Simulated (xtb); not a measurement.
Geometry relaxation of C4H2ClF (part 1 of 3)

System: C4H2ClF.
Method: GFN2-xTB (xtb 6.7.1).

The geometry comes from this level: GFN2-xTB.

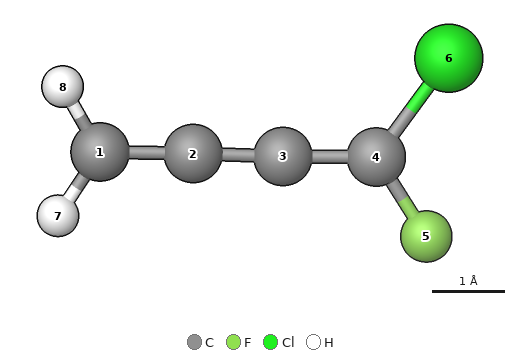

The structure as given in the input (ball-and-stick view, seen at a tilt; atoms are numbered from 1 in the order of the input).

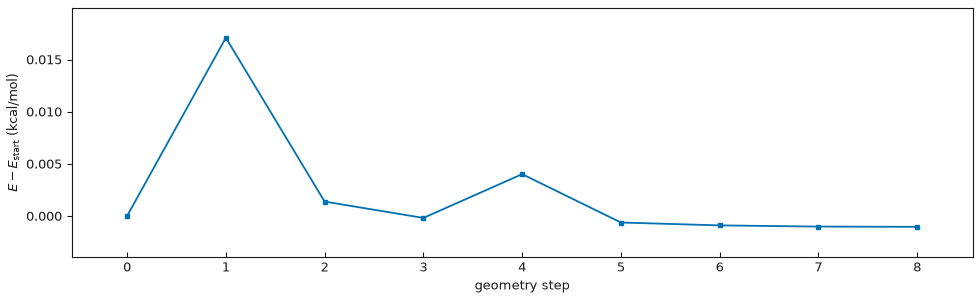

Progress of the relaxation, step by step (steps are counted from 0). The largest moves after the best rigid fit, 0.005 Å, are those of C3 and Cl6. By element the largest moves are Cl 0.005 Å, C 0.005 Å, F 0.004 Å, H 0.003 Å. The energy falls by next to nothing (0.0 kcal/mol) in 8 geometry steps. (Atoms are counted from 1 in the order of the input.)

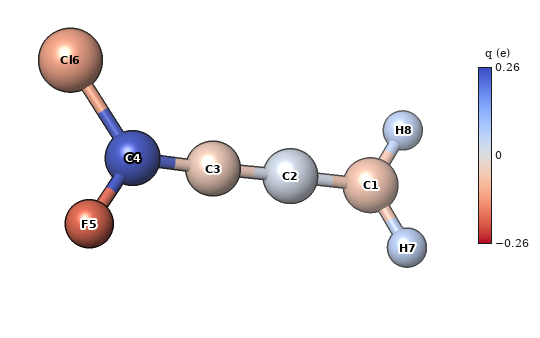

Mulliken charges, as the colour of each atom (ball-and-stick view, seen at an oblique angle; atoms are numbered from 1 in the order of the input). By element: C −0.08 to +0.25, F −0.18, Cl −0.12 and H +0.08 e.

The input that produced these results follows, with the program's output.

**Input file (struc.xyz)**
```
8

C     -0.53569    -1.57850     1.12144
C     -0.16795    -0.56236     0.39152
C      0.20569     0.40924    -0.31708
C      0.56109     1.43491    -1.04656
F      1.78813     1.56063    -1.57364
Cl    -0.46299     2.76261    -1.44318
H      0.14323    -2.38457     1.34129
H     -1.53151    -1.64197     1.52621
```

Launch command:
```bash
xtb struc.xyz --gfn 2 -u 0 --opt vtight > run.log 2> xtb.err
```

**Log**
```
* xtb version 6.7.1
   ID    Z sym.   atoms
    1    6 C      1-4
    2    9 F      5
    3   17 Cl     6
    4    1 H      7, 8

           -------------------------------------------------
          |                Calculation Setup                |
           -------------------------------------------------

          program call               : xtb struc.xyz --gfn 2 -u 0 --opt vtight
          coordinate file            : struc.xyz
          omp threads                :                     1

           -------------------------------------------------
          |                 G F N 2 - x T B                 |
           -------------------------------------------------

      * Hamiltonian:
        H0-scaling (s, p, d)           1.850000    2.230000    2.230000
        zeta-weighting                 0.500000
      * Dispersion:
        s8                             2.700000
        a1                             0.520000
        a2                             5.000000
        s9                             5.000000
      * Repulsion:
        kExp                           1.500000    1.000000
        rExp                           1.000000
      * Coulomb:
        alpha                          2.000000
        third order                    shell-resolved
        anisotropic                    true
        a3                             3.000000
        a5                             4.000000
        cn-shift                       1.200000
        cn-exp                         4.000000
        max-rad                        5.000000

          ...................................................
          :                      SETUP                      :
          :.................................................:
          :  # basis functions                  32          :
          :  # atomic orbitals                  31          :
          :  # shells                           15          :
          :  # electrons                        32          :
          :  max. iterations                   250          :
          :  Hamiltonian                  GFN2-xTB          :
          :  restarted?                      false          :
          :  GBSA solvation                  false          :
          :  PC potential                    false          :
          :  electronic temp.          300.0000000     K    :
          :  accuracy                    1.0000000          :
          :  -> integral cutoff          0.2500000E+02      :
          :  -> integral neglect         0.1000000E-07      :
          :  -> SCF convergence          0.1000000E-05 Eh   :
          :  -> wf. convergence          0.1000000E-03 e    :
          :  Broyden damping             0.4000000          :
          :  net charge                          0          :
          :  unpaired electrons                  0          :
          ...................................................

 iter      E             dE          RMSdq      gap      omega  full diag
   1    -18.9545493 -0.189545E+02  0.648E+00    3.34       0.0  T
   2    -18.9547224 -0.173076E-03  0.486E+00    3.15       1.0  T
   3    -18.9653671 -0.106447E-01  0.283E+00    3.20       1.0  T
   4    -18.9954403 -0.300732E-01  0.832E-01    3.09       1.0  T
   5    -19.0007249 -0.528462E-02  0.229E-01    3.08       1.0  T
   6    -19.0008538 -0.128844E-03  0.154E-01    3.08       1.0  T
   7    -19.0008882 -0.344054E-04  0.114E-01    3.08       1.0  T
   8    -19.0009243 -0.361210E-04  0.813E-02    3.08       1.0  T
   9    -19.0009519 -0.276240E-04  0.323E-02    3.08       1.1  T
  10    -19.0009539 -0.190955E-05  0.756E-03    3.08       4.7  T
  11    -19.0009541 -0.254820E-06  0.364E-03    3.08       9.7  T
  12    -19.0009541 -0.348214E-07  0.215E-03    3.08      16.4  T
  13    -19.0009542 -0.121079E-07  0.635E-04    3.08      55.7  T
  14    -19.0009542  0.627161E-10  0.467E-04    3.08      75.6  T

   *** convergence criteria satisfied after 14 iterations ***

         #    Occupation            Energy/Eh            Energy/eV
      -------------------------------------------------------------
         1        2.0000           -1.0747192             -29.2446
       ...           ...                  ...                  ...
        10        2.0000           -0.5178366             -14.0911
        11        2.0000           -0.4918317             -13.3834
        12        2.0000           -0.4894501             -13.3186
        13        2.0000           -0.4616593             -12.5624
        14        2.0000           -0.4482139             -12.1965
        15        2.0000           -0.4275601             -11.6345
        16        2.0000           -0.3986533             -10.8479 (HOMO)
        17                         -0.2852934              -7.7632 (LUMO)
        18                         -0.2301084              -6.2616
        19                         -0.1425164              -3.8781
        20                         -0.1073706              -2.9217
        21                         -0.0093104              -0.2533
       ...                                ...                  ...
        31                          1.3654433              37.1556
      -------------------------------------------------------------
                  HL-Gap            0.1133599 Eh            3.0847 eV
             Fermi-level           -0.3419733 Eh           -9.3056 eV

 SCC (total)                   0 d,  0 h,  0 min,  0.004 sec
 SCC setup                      ...        0 min,  0.000 sec (  1.580%)
 Dispersion                     ...        0 min,  0.000 sec (  0.654%)
 classical contributions        ...        0 min,  0.000 sec (  0.333%)
 integral evaluation            ...        0 min,  0.001 sec ( 13.657%)
 iterations                     ...        0 min,  0.003 sec ( 57.825%)
 molecular gradient             ...        0 min,  0.001 sec ( 24.665%)
 printout                       ...        0 min,  0.000 sec (  1.077%)

         :::::::::::::::::::::::::::::::::::::::::::::::::::::
         ::                     SUMMARY                     ::
         :::::::::::::::::::::::::::::::::::::::::::::::::::::
         :: total energy             -18.755130901934 Eh    ::
         :: gradient norm              0.000537350855 Eh/a0 ::
         :: HOMO-LUMO gap              3.084680207330 eV    ::
         ::.................................................::
         :: SCC energy               -19.000955884240 Eh    ::
         :: -> isotropic ES            0.014608407183 Eh    ::
         :: -> anisotropic ES         -0.002791033045 Eh    ::
         :: -> anisotropic XC          0.006088792624 Eh    ::
         :: -> dispersion             -0.004638300572 Eh    ::
         :: repulsion energy           0.245824982305 Eh    ::
         :: add. restraining           0.000000000000 Eh    ::
         :: total charge               0.000000000000 e     ::
         :::::::::::::::::::::::::::::::::::::::::::::::::::::

      -----------------------------------------------------------
     |                   =====================                   |
     |                        A N C O P T                        |
     |                   =====================                   |
     |               Approximate Normal Coordinate               |
     |                Rational Function Optimizer                |
      -----------------------------------------------------------
      -----------------------------------------------------------
     |                   =====================                   |
     |                        A N C O P T                        |
     |                   =====================                   |
     |               Approximate Normal Coordinate               |
     |                Rational Function Optimizer                |
      -----------------------------------------------------------

          ...................................................
          :                      SETUP                      :
          :.................................................:
          :   optimization level         verytight          :
          :   max. optcycles                   200          :
          :   ANC micro-cycles                  20          :
          :   degrees of freedom                18          :
          :.................................................:
          :   RF solver                   davidson          :
          :   write xtbopt.log                true          :
          :   linear?                        false          :
          :   energy convergence         0.1000000E-06 Eh   :
          :   grad. convergence          0.2000000E-03 Eh/α :
          :   maxmium RF displ.          1.0000000          :
          :   Hlow (freq-cutoff)         0.1000000E-01      :
          :   Hmax (freq-cutoff)         5.0000000          :
          :   S6 in model hess.         20.0000000          :
          ...................................................

generating ANC from exact Hessian ...
Using Lindh-Hessian (1995)
 Shifting diagonal of input Hessian by    9.2855208166424605E-003
 Lowest  eigenvalues of input Hessian
    0.000000    0.000000    0.000000    0.000000    0.000000    0.000000
    0.010000    0.010134    0.010258    0.010560    0.011327    0.031538
    0.091858    0.113186    0.202917    0.309625    0.330159    0.595451
 Highest eigenvalues
    0.796246    1.132120    1.424018    1.745476    1.872227    2.764853

........................................................................
.............................. CYCLE    1 ..............................
........................................................................

 iter      E             dE          RMSdq      gap      omega  full diag
   1    -19.0009542 -0.190010E+02  0.606E-05    3.08       0.0  T
   2    -19.0009542  0.769873E-11  0.599E-05    3.08     589.9  T
   3    -19.0009542 -0.244924E-10  0.177E-05    3.08    1994.4  T
     SCC iter.                  ...        0 min,  0.001 sec
     gradient                   ...        0 min,  0.001 sec
 * total energy  :   -18.7551309 Eh     change       -0.1246633E-08 Eh
   gradient norm :     0.0005364 Eh/α   predicted     0.0000000E+00 (-100.00%)
   displ. norm   :     0.0303740 α      lambda       -0.4727827E-05
   maximum displ.:     0.0293365 α      in ANC's #4, #5, #6, ...

........................................................................
.............................. CYCLE    2 ..............................
........................................................................

 iter      E             dE          RMSdq      gap      omega  full diag
   1    -19.0008498 -0.190008E+02  0.909E-02    3.08       0.0  T
   2    -19.0008499 -0.309745E-07  0.546E-02    3.08       1.0  T
   3    -19.0008498  0.413694E-07  0.313E-03    3.08      11.3  T
   4    -19.0008499 -0.616049E-07  0.134E-03    3.08      26.4  T
   5    -19.0008499  0.200252E-08  0.110E-03    3.08      32.2  T
   6    -19.0008499 -0.627186E-08  0.439E-04    3.08      80.5  T
   7    -19.0008499 -0.341895E-09  0.289E-04    3.08     122.4  T
     SCC iter.                  ...        0 min,  0.001 sec
     gradient                   ...        0 min,  0.001 sec
 * total energy  :   -18.7551037 Eh     change        0.2725036E-04 Eh
   gradient norm :     0.0021388 Eh/α   predicted    -0.2363899E-05 (-108.67%)
   displ. norm   :     0.0178512 α      lambda       -0.3745423E-04
   maximum displ.:     0.0172819 α      in ANC's #4, #3, #5, ...

........................................................................
.............................. CYCLE    3 ..............................
........................................................................

 iter      E             dE          RMSdq      gap      omega  full diag
   1    -19.0009778 -0.190010E+02  0.542E-02    3.09       0.0  T
   2    -19.0009778 -0.917438E-08  0.325E-02    3.09       1.1  T
   3    -19.0009778  0.102691E-07  0.161E-03    3.09      21.9  T
   4    -19.0009778 -0.160967E-07  0.723E-04    3.09      48.9  T
   5    -19.0009778  0.409681E-09  0.540E-04    3.09      65.5  T
     SCC iter.                  ...        0 min,  0.001 sec
     gradient                   ...        0 min,  0.001 sec
 * total energy  :   -18.7551287 Eh     change       -0.2503572E-04 Eh
   gradient norm :     0.0007495 Eh/α   predicted    -0.1873214E-04 ( -25.18%)
   displ. norm   :     0.0143790 α      lambda       -0.6735963E-05
   maximum displ.:     0.0129026 α      in ANC's #4, #5, #6, ...

........................................................................
.............................. CYCLE    4 ..............................
........................................................................

 iter      E             dE          RMSdq      gap      omega  full diag
   1    -19.0009491 -0.190009E+02  0.423E-02    3.09       0.0  T
   2    -19.0009491 -0.638729E-08  0.253E-02    3.09       1.4  T
   3    -19.0009491  0.700705E-09  0.946E-04    3.09      37.4  T
   4    -19.0009491 -0.341159E-08  0.518E-04    3.09      68.3  T
     SCC iter.                  ...        0 min,  0.001 sec
     gradient                   ...        0 min,  0.001 sec
 * total energy  :   -18.7551312 Eh     change       -0.2496295E-05 Eh
   gradient norm :     0.0004287 Eh/α   predicted    -0.3369043E-05 (  34.96%)
   displ. norm   :     0.0163621 α      lambda       -0.2501059E-05
   maximum displ.:     0.0159675 α      in ANC's #5, #3, #4, ...

........................................................................
.............................. CYCLE    5 ..............................
........................................................................

 iter      E             dE          RMSdq      gap      omega  full diag
   1    -19.0009764 -0.190010E+02  0.352E-02    3.09       0.0  T
   2    -19.0009765 -0.302910E-07  0.208E-02    3.09       1.7  T
   3    -19.0009765 -0.182181E-07  0.282E-03    3.09      12.5  T
   4    -19.0009765 -0.167066E-07  0.222E-03    3.09      15.9  T
   5    -19.0009765 -0.351096E-08  0.136E-03    3.09      26.0  T
   6    -19.0009765 -0.117819E-07  0.471E-04    3.09      75.0  T
   7    -19.0009765 -0.272422E-09  0.187E-04    3.09     189.4  T
     SCC iter.                  ...        0 min,  0.001 sec
     gradient                   ...        0 min,  0.001 sec
 * total energy  :   -18.7551245 Eh     change        0.6695506E-05 Eh
   gradient norm :     0.0011455 Eh/α   predicted    -0.1250264E-05 (-118.67%)
   displ. norm   :     0.0153135 α      lambda       -0.1124124E-04
   maximum displ.:     0.0117723 α      in ANC's #5, #4, #3, ...

........................................................................
.............................. CYCLE    6 ..............................
........................................................................
```

Time and hardware: the xtb run behind this (8 atoms in its input) needed 0.05 s of wall time on one thread of AMD EPYC 9R45 (Zen 5). The host was shared with other jobs.
